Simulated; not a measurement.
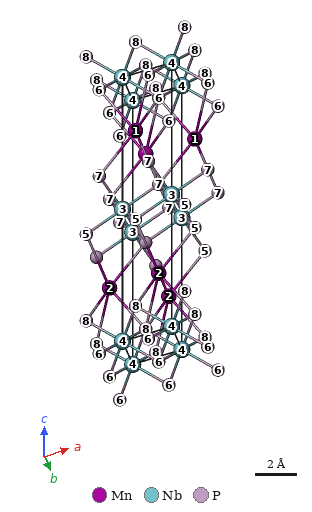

Crystalline MnNbP₂ (built on the MAX phase (211) type) (coarse preliminary run), before the relaxation. A ball-and-stick model of the cell of the calculation, seen from a free direction.

Case: MAX phase (211) type (P6_3/mmc, No. 194).

These are results of DFT PBE, scalar-relativistic, plane waves, PAW, not measurements.

Input file:
```yaml
crystal:
  lattice:
    - [3.1294965939, 0.0, 0.0]
    - [-1.5647482969, 2.7102235513, 0.0]
    - [0.0, 0.0, 14.0061386021]
  atoms:
    - { symbol: Mn, position: [0.3333333333, 0.6666666667, 0.75], spin: 4.49 }
    - { symbol: Mn, position: [0.6666666667, 0.3333333333, 0.25], spin: 4.49 }
    - { symbol: Nb, position: [0.0, 0.0, 0.5] }
    - { symbol: Nb, position: [0.0, 0.0, 0.0] }
    - { symbol: P, position: [0.3333333333, 0.6666666667, 0.414] }
    - { symbol: P, position: [0.6666666667, 0.3333333333, 0.914] }
    - { symbol: P, position: [0.6666666667, 0.3333333333, 0.586] }
    - { symbol: P, position: [0.3333333333, 0.6666666667, 0.086] }
basis:
  ecutwfc: 420
kpoints:
  mp_grid: { grid: [6, 6, 2] }
hamiltonian:
  xc: pbe
scf:
  occupations: { method: gaussian, width: 0.1 }
  lower_state_search: "off"
output:
  forces: true
  stress: true
  eigenvalues: true
  populations: true
magnetization:
  spin_polarized: true
relax:
  adjacent_minimum: "off"
  f_tol: 0.04
  max_steps: 70
  cell: { stress_tol: 0.4 }
```

Launched with:
```bash
dft run input.yaml --threads 1 --pin off --max-ram 2560MiB --backend cpu --events-out ev --progress --plain --runs-dir out
```

**Where does the relaxation end?**

The largest moves relative to the cell, 0.60 Å, are those of P5, P6, P7 and P8. P6 goes along −c. Nb and Mn stay in place. Cell: a = b 3.129 → 3.533 Å (+12.9 %), c 14.006 → 10.437 Å (−25.5 %). Volume −5.0 %. Among the contacts that change: P5–P8 4.594 → 2.219 Å, Mn1–P6 2.922 → 2.322 Å, Nb3–Nb3 3.129 → 3.533 Å, Nb3–P5 2.172 → 2.532 Å. Among the angles between lasting bonds that change: P6–Mn1–P7 103.6° → 57.1°, P6–Mn1–P6 64.7° → 99.1°, Mn1–P6–Mn1 64.7° → 99.1°. The space group stays P6_3/mmc (No. 194). Over 12 accepted moves (15 points after the start) the energy falls by 1592 meV per atom. The largest force component goes from 10 to 0.0027 eV/Å. The pressure goes from 61.15 to −0.01 GPa. The line search rejected the trial step at point 10 of the run, counted from 0. At 2 points the geometry stayed and the basis and grid were re-selected for the new cell (energy shift of 4.6 meV per atom at most each time). The program noted that the starting moments weren't kept.

The structure at the end:

```
Mn Nb P
1.0
     3.53313    0.00000    0.00000
    -1.76656    3.05978    0.00000
     0.00000    0.00000   10.43703
Mn Nb P
2 2 4
Direct
  0.33333 0.66667 0.75000
  0.66667 0.33333 0.25000
  0.00000 0.00000 0.50000
  0.00000 0.00000 0.00000
  0.33333 0.66667 0.35633
  0.66667 0.33333 0.85633
  0.66667 0.33333 0.64367
  0.33333 0.66667 0.14367
```

The end point in the same view:

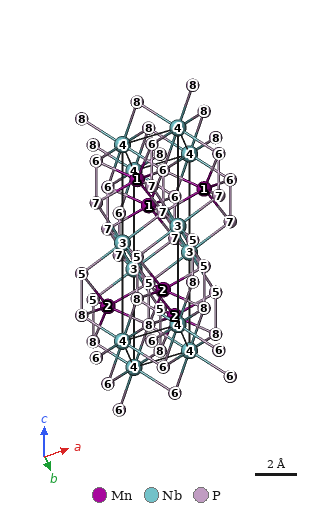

The PBE cell relaxation behind this (8 atoms in its input) took 2 min on one thread of Intel Xeon 6975P-C (Granite Rapids), with a peak memory of 0.56 GiB. The host was shared, so the time is rough. The program was a development build.
